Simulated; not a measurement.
# NiGe: a scan of the volume

The task, for NiGe: follow energy and moments against volume.

Program: an electronic-structure code. Level of theory: DFT PBE, scalar-relativistic, plane waves, PAW. These are calculated values, not measurements.

### Step 1. The structure to begin with

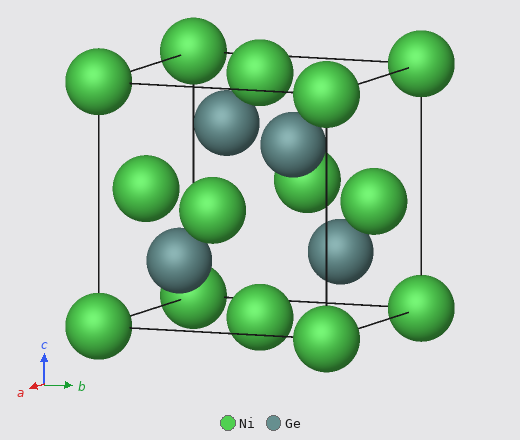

The starting structure, seen slightly off an axis (nickel green, germanium teal). Atoms on the faces are drawn again on the opposite ones. The cell drawn here is the conventional one.

Structure file:

```cif
data_structure
_symmetry_space_group_name_H-M 'P 1'
_symmetry_Int_Tables_number 1
_cell_length_a 3.7662
_cell_length_b 3.7662
_cell_length_c 3.7662
_cell_angle_alpha 60.000
_cell_angle_beta 60.000
_cell_angle_gamma 60.000
_cell_volume 37.77
loop_
_atom_site_label
_atom_site_type_symbol
_atom_site_fract_x
_atom_site_fract_y
_atom_site_fract_z
_atom_site_occupancy
Ni1 Ni 0.00000 0.00000 0.00000 1
Ge1 Ge 0.25000 0.25000 0.25000 1
```

This cell was relaxed beforehand with the same method: volume 18.89 Å³/atom, gap on the mesh none (metal).

This is a hypothetical structure, made by putting the elements on a prototype's sites.

### Step 2. V/V0 = 1.06, start: large parallel starting moments

Input file input.yaml:

```yaml
crystal:
  lattice:
    - [0.0, 2.7153376459, 2.7153376459]
    - [2.7153376459, 0.0, 2.7153376459]
    - [2.7153376459, 2.7153376459, 0.0]
  atoms:
    - { symbol: Ni, position: [0.0, 0.0, 0.0], spin: 2.5 }
    - { symbol: Ge, position: [0.25, 0.25, 0.25] }
basis:
  ecutwfc: 420
kpoints:
  mp_grid: { grid: [14, 14, 14] }
hamiltonian:
  xc: pbe
scf:
  occupations: { method: gaussian, width: 0.1 }
  lower_state_search: "off"
output:
  forces: true
  stress: true
  eigenvalues: true
  populations: true
magnetization:
  spin_polarized: true
```

Command:

```console
$ dft run input.yaml --threads 1 --pin off --max-ram 2560MiB --backend cpu --events-out ev --progress --plain --runs-dir out
```

What it wrote, shortened:

```text
Warning: RAYON_NUM_THREADS=1 ignored (pool sized by the plan → 1); use --threads N
[...]
Pseudopotentials: kind: paw
Pseudopotential: Ni, paw, valence charge 18, recommended cutoff 420 eV (normal), Ni.paw
Pseudopotential: Ge, paw, valence charge 14, recommended cutoff 420 eV (normal), Ge.paw
Functional definition: PBE
[...]
Crystal: 2 atoms, lattice volume = 40.041 Å³
Basis set: ecut = 420 eV, 749 PW (Γ), exchange–correlation on 54×54×54 points (8 copies of the dense FFT grid, shifted against one another)
Bands: 22, of which v1, the nominal top of the filled ones, is band 16 counted from 1 (15 counted from 0)
Symmetry: 24 space group operations
Space group: F-43m (ITA 216), of the structure as read, at distance tolerance 3.4e-5 Å
Magnetic group: BNS 216.74 (UNI 1576), of the structure as read, at distance tolerance 3.4e-5 Å
k-points: 104 of 2744 (time reversal used)
[...]
Starting moments: Σ|m| = 2.5 μB on 1 of 2 sites
[...]
SCF iter   1: F=—  HF=-10134.234010 eV  |F-HF|=—  |Δ(HF+E_count)|=         —  Δρ=2.25e-1 (↑7.12e-2 ↓2.25e-1)  dr2=8.76e0  dr2_m=7.90e0  M=0.325 μB ∫|m|=0.453 μB  β_m=0.30  ethr=3.10e-3  ⟨swp⟩=5.6  Hψ=19193  notcnv=0
[...]
spin=Collinear: Kerker preconditioning applied to the charge; magnetization (m = ρ↑ − ρ↓) channel mixes plain (no charge-response kernel on spin).
[...]
spin-set hold released at iteration 7 (site moments contracting): the magnetisation degrees of freedom join the quasi-Newton model from the next iteration; the mixer history was flushed
[...]
SCF iter  18: F=-10134.130423 eV  HF=-10134.130423 eV  |F-HF|=1.46e-11  |Δ(HF+E_count)|=  3.13e-10  Δρ=2.08e-7 (↑1.42e-7 ↓2.08e-7)  dr2=4.20e-11  dr2_m=5.77e-12  M=-0.000 μB ∫|m|=0.000 μB  ethr=1.61e-11  ⟨swp⟩=1.6  Hψ=11101  notcnv=0
WARN: the starting moments were not kept: the SCF closed with an absolute magnetisation of 3.2e-6 μB, where they sum to 2.5 μB in size (1 site). That is at most 0.1 of that sum. Measured as dr2_m measures the in/out step, that magnetisation stands 8.2e-12 eV from none, at or under the [...]
SCF converged after 18 iterations
Magnetization: -0.0000 μB (16.0000 up, 16.0000 down)
Absolute magnetization: 0.0000 μB (∫|ρ↑−ρ↓|, with the PAW one-centre terms)
Spin contamination: 0.0000 ħ² per cell (⟨S²⟩ above its minimum at these occupations)
Per-site moments (μB) at R_I (Å): [(-1.5939025352475533e-6, 0.9700149447456745), (4.819371492645267e-7, 0.9700149447456745)]
Free energy (F): -10134.130423 eV
[...]
E sigma→0 (E₀):  -10134.127761 eV
Entropy (-TS):   -0.005325 eV (-2.662 meV/atom)
Fermi energy:    8.694748 eV
[...]
--- Forces (eV/Å), atoms counted from 1 ---
  atom   1  Ni     0.00000000     0.00000000     0.00000000
  atom   2  Ge    -0.00000000     0.00000000     0.00000000
[...]
--- Stress (GPa, compression-positive) ---
       -4.261561      -0.000000       0.000000
       -0.000000      -4.261561      -0.000000
        0.000000      -0.000000      -4.261561
  P = ⅓ Tr σ = -4.2616 GPa (-42.616 kbar)
--- Band table (eV; the first three rows and the last of 208) ---
  k-point 0 ↑: bands = ["-94.2946", "-54.7095", "-54.7095", "-54.7095", "-15.5126", "-15.5126", "-15.5126", "-15.4905", "-15.4905", "-1.4643", "6.2008", "6.2008", "6.2008", "7.1529", "7.1529", "13.3905", "13.3905", "13.3905", "14.9345", "16.2873", "16.2873", "16.2873"]
[...]
--- Löwdin populations: 2 sites ---
  site symbol       q [e]    m [muB]
     0     Ni     17.5805    -0.0000
     1     Ge     14.2717     0.0000
  spilling = 0.004618 (of n_electrons = 32.000000)
```

It took 12 s on 1 thread of AMD EPYC 9R45 (Zen 5), shared host; peak memory 0.51 GiB.

Result: -5067.0639 eV/atom at zero smearing, pressure -4.26 GPa and no gap on the mesh. The moments have vanished. The log warns that the starting moments were lost.

### Step 3. V/V0 = 1.12, start: large parallel starting moments

input.yaml, as its differences from that of step 2:

```diff
@@ -2,5 +2,5 @@
   lattice:
-    - [0.0, 2.7153376459, 2.7153376459]
-    - [2.7153376459, 0.0, 2.7153376459]
-    - [2.7153376459, 2.7153376459, 0.0]
+    - [0.0, 2.7656330719, 2.7656330719]
+    - [2.7656330719, 0.0, 2.7656330719]
+    - [2.7656330719, 2.7656330719, 0.0]
   atoms:
```

Command:

```console
$ dft run input.yaml --threads 1 --pin off --max-ram 2560MiB --backend cpu --events-out ev --progress --plain --runs-dir out
```

What it wrote, shortened:

```text
Warning: RAYON_NUM_THREADS=1 ignored (pool sized by the plan → 1); use --threads N
[...]
[... 4 set-up lines as earlier in the session ...]
[...]
Crystal: 2 atoms, lattice volume = 42.307 Å³
Basis set: ecut = 420 eV, 869 PW (Γ), exchange–correlation on 54×54×54 points (8 copies of the dense FFT grid, shifted against one another)
Bands: 22, of which v1, the nominal top of the filled ones, is band 16 counted from 1 (15 counted from 0)
[... 1 set-up line as earlier in the session ...]
Space group: F-43m (ITA 216), of the structure as read, at distance tolerance 3.5e-5 Å
Magnetic group: BNS 216.74 (UNI 1576), of the structure as read, at distance tolerance 3.5e-5 Å
k-points: 104 of 2744 (time reversal used)
[...]
Starting moments: Σ|m| = 2.5 μB on 1 of 2 sites
[...]
WARN: the starting moments were not kept: the SCF closed with an absolute magnetisation of 4.5e-6 μB, where they sum to 2.5 μB in size (1 site). That is at most 0.1 of that sum. Measured as dr2_m measures the in/out step, that magnetisation stands 7.2e-12 eV from none, at or under the [...]
SCF converged after 19 iterations
Magnetization: -0.0000 μB (16.0000 up, 16.0000 down)
Absolute magnetization: 0.0000 μB (∫|ρ↑−ρ↓|, with the PAW one-centre terms)
Spin contamination: 0.0000 ħ² per cell (⟨S²⟩ above its minimum at these occupations)
Per-site moments (μB) at R_I (Å): [(1.8758777314154605e-6, 0.9879822553473654), (-8.269858506095394e-7, 0.9879822553473654)]
Free energy (F): -10134.047310 eV
[...]
E sigma→0 (E₀):  -10134.044415 eV
Entropy (-TS):   -0.005790 eV (-2.895 meV/atom)
Fermi energy:    7.992094 eV
[...]
--- Forces (eV/Å), atoms counted from 1 ---
  atom   1  Ni     0.00000000     0.00000000     0.00000000
  atom   2  Ge    -0.00000000     0.00000000    -0.00000000
[...]
--- Stress (GPa, compression-positive) ---
       -7.311236       0.000000       0.000000
        0.000000      -7.311236      -0.000000
        0.000000      -0.000000      -7.311236
  P = ⅓ Tr σ = -7.3112 GPa (-73.112 kbar)
--- Band table (eV; the first three rows and the last of 208) ---
[... band rows left out ...]
[...]
--- Löwdin populations: 2 sites ---
  site symbol       q [e]    m [muB]
     0     Ni     17.5784     0.0000
     1     Ge     14.2769    -0.0000
  spilling = 0.004521 (of n_electrons = 32.000000)
```

It took 12 s on 1 thread of AMD EPYC 9R45 (Zen 5), shared host; peak memory 0.51 GiB.

Result: -5067.0222 eV/atom at zero smearing, pressure -7.31 GPa and no gap on the mesh. The moments have vanished. The log warns that the starting moments were lost.

### Step 4. V/V0 = 1.2, start: large parallel starting moments

input.yaml, as its differences from that of step 3:

```diff
@@ -2,5 +2,5 @@
   lattice:
-    - [0.0, 2.7656330719, 2.7656330719]
-    - [2.7656330719, 0.0, 2.7656330719]
-    - [2.7656330719, 2.7656330719, 0.0]
+    - [0.0, 2.8299730586, 2.8299730586]
+    - [2.8299730586, 0.0, 2.8299730586]
+    - [2.8299730586, 2.8299730586, 0.0]
   atoms:
```

Command:

```console
$ dft run input.yaml --threads 1 --pin off --max-ram 2560MiB --backend cpu --events-out ev --progress --plain --runs-dir out
```

What it wrote, shortened:

```text
Warning: RAYON_NUM_THREADS=1 ignored (pool sized by the plan → 1); use --threads N
[...]
[... 4 set-up lines as earlier in the session ...]
[...]
Crystal: 2 atoms, lattice volume = 45.329 Å³
Basis set: ecut = 420 eV, 893 PW (Γ), exchange–correlation on 54×54×54 points (8 copies of the dense FFT grid, shifted against one another)
Bands: 22, of which v1, the nominal top of the filled ones, is band 16 counted from 1 (15 counted from 0)
[... 1 set-up line as earlier in the session ...]
Space group: F-43m (ITA 216), of the structure as read, at distance tolerance 3.6e-5 Å
Magnetic group: BNS 216.74 (UNI 1576), of the structure as read, at distance tolerance 3.6e-5 Å
k-points: 104 of 2744 (time reversal used)
[...]
Starting moments: Σ|m| = 2.5 μB on 1 of 2 sites
[...]
WARN: the starting moments were not kept: the SCF closed with an absolute magnetisation of 1.1e-5 μB, where they sum to 2.5 μB in size (1 site). That is at most 0.1 of that sum. Measured as dr2_m measures the in/out step, that magnetisation stands 7.9e-11 eV from none, at or under the [...]
SCF converged after 20 iterations
Magnetization: 0.0000 μB (16.0000 up, 16.0000 down)
Absolute magnetization: 0.0000 μB (∫|ρ↑−ρ↓|, with the PAW one-centre terms)
Spin contamination: 0.0000 ħ² per cell (⟨S²⟩ above its minimum at these occupations)
Per-site moments (μB) at R_I (Å): [(-4.877484999827348e-6, 1.0109667813189234), (1.959619167751243e-6, 1.0109667813189234)]
Free energy (F): -10133.882001 eV
[...]
E sigma→0 (E₀):  -10133.878616 eV
Entropy (-TS):   -0.006770 eV (-3.385 meV/atom)
Fermi energy:    7.170228 eV
[...]
--- Forces (eV/Å), atoms counted from 1 ---
  atom   1  Ni     0.00000000     0.00000000    -0.00000000
  atom   2  Ge    -0.00000000     0.00000000     0.00000000
[...]
--- Stress (GPa, compression-positive) ---
       -9.996395      -0.000000       0.000000
       -0.000000      -9.996395      -0.000000
        0.000000      -0.000000      -9.996395
  P = ⅓ Tr σ = -9.9964 GPa (-99.964 kbar)
--- Band table (eV; the first three rows and the last of 208) ---
[... band rows left out ...]
[...]
--- Löwdin populations: 2 sites ---
  site symbol       q [e]    m [muB]
     0     Ni     17.5779    -0.0000
     1     Ge     14.2816     0.0000
  spilling = 0.004393 (of n_electrons = 32.000000)
```

Wall time 13 s (1 thread of AMD EPYC 9R45 (Zen 5), shared host); peak memory 0.52 GiB.

Result: -5066.9393 eV/atom at zero smearing, pressure -10.00 GPa and no gap on the mesh. The moments have vanished. The log warns that the starting moments were lost.

### Step 5. V/V0 = 1.3, start: large parallel starting moments

input.yaml, as its differences from that of step 4:

```diff
@@ -2,5 +2,5 @@
   lattice:
-    - [0.0, 2.8299730586, 2.8299730586]
-    - [2.8299730586, 0.0, 2.8299730586]
-    - [2.8299730586, 2.8299730586, 0.0]
+    - [0.0, 2.9064955998, 2.9064955998]
+    - [2.9064955998, 0.0, 2.9064955998]
+    - [2.9064955998, 2.9064955998, 0.0]
   atoms:
```

Command:

```console
$ dft run input.yaml --threads 1 --pin off --max-ram 2560MiB --backend cpu --events-out ev --progress --plain --runs-dir out
```

What it wrote, shortened:

```text
Warning: RAYON_NUM_THREADS=1 ignored (pool sized by the plan → 1); use --threads N
[...]
[... 4 set-up lines as earlier in the session ...]
[...]
Crystal: 2 atoms, lattice volume = 49.107 Å³
Basis set: ecut = 420 eV, 941 PW (Γ), exchange–correlation on 60×60×60 points (8 copies of the dense FFT grid, shifted against one another)
Bands: 22, of which v1, the nominal top of the filled ones, is band 16 counted from 1 (15 counted from 0)
[... 1 set-up line as earlier in the session ...]
Space group: F-43m (ITA 216), of the structure as read, at distance tolerance 3.7e-5 Å
Magnetic group: BNS 216.74 (UNI 1576), of the structure as read, at distance tolerance 3.7e-5 Å
k-points: 104 of 2744 (time reversal used)
[...]
Starting moments: Σ|m| = 2.5 μB on 1 of 2 sites
[...]
WARN: the starting moments were not kept: the SCF closed with an absolute magnetisation of 5.0e-6 μB, where they sum to 2.5 μB in size (1 site). That is at most 0.1 of that sum. Measured as dr2_m measures the in/out step, that magnetisation stands 2.7e-11 eV from none, at or under the [...]
SCF converged after 20 iterations
Magnetization: -0.0000 μB (16.0000 up, 16.0000 down)
Absolute magnetization: 0.0000 μB (∫|ρ↑−ρ↓|, with the PAW one-centre terms)
Spin contamination: 0.0000 ħ² per cell (⟨S²⟩ above its minimum at these occupations)
Per-site moments (μB) at R_I (Å): [(-3.2641615198855995e-6, 1.0383033479834767), (-6.7189489239599e-8, 1.0383033479834767)]
Free energy (F): -10133.621662 eV
[...]
E sigma→0 (E₀):  -10133.617611 eV
Entropy (-TS):   -0.008102 eV (-4.051 meV/atom)
Fermi energy:    6.290176 eV
[...]
--- Forces (eV/Å), atoms counted from 1 ---
  atom   1  Ni     0.00000000    -0.00000000     0.00000000
  atom   2  Ge    -0.00000000     0.00000000    -0.00000000
[...]
--- Stress (GPa, compression-positive) ---
      -11.869159      -0.000000       0.000000
       -0.000000     -11.869159      -0.000000
        0.000000      -0.000000     -11.869159
  P = ⅓ Tr σ = -11.8692 GPa (-118.692 kbar)
--- Band table (eV; the first three rows and the last of 208) ---
[... band rows left out ...]
[...]
--- Löwdin populations: 2 sites ---
  site symbol       q [e]    m [muB]
     0     Ni     17.5803    -0.0000
     1     Ge     14.2842    -0.0000
  spilling = 0.004235 (of n_electrons = 32.000000)
```

It took 13 s on 1 thread of AMD EPYC 9R45 (Zen 5), shared host; peak memory 0.54 GiB.

This run gives -5066.8088 eV/atom at zero smearing, pressure -11.87 GPa and no gap on the mesh. The moments have vanished. The log warns that the starting moments were lost.

### Step 6. The sweep of the volume side by side

The cell is scaled evenly at fixed fractional positions; V0 is the volume of the base cell. Start: large parallel starting moments.

```csv
V/V0,energy above the lowest (meV/atom),pressure (GPa)
1.06,0.00,-4.3
1.12,41.7,-7.3
1.20,125,-10.0
1.30,255,-11.9
```

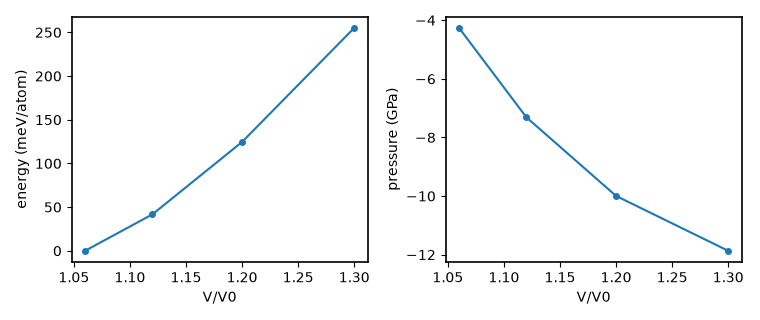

Energy above the lowest point and pressure against volume.

### Step 7. Outcome

| quantity | value |
| --- | --- |
| lowest point, start “large parallel starting moments” | V/V0 = 1.06 |

For the start “large parallel starting moments” the lowest point lies at V/V0 = 1.06, the smallest volume tried; all points are expanded cells, and the minimum lies below them. From this start no run keeps a moment; that shows where this start leads, and other orders were not tried at these volumes.
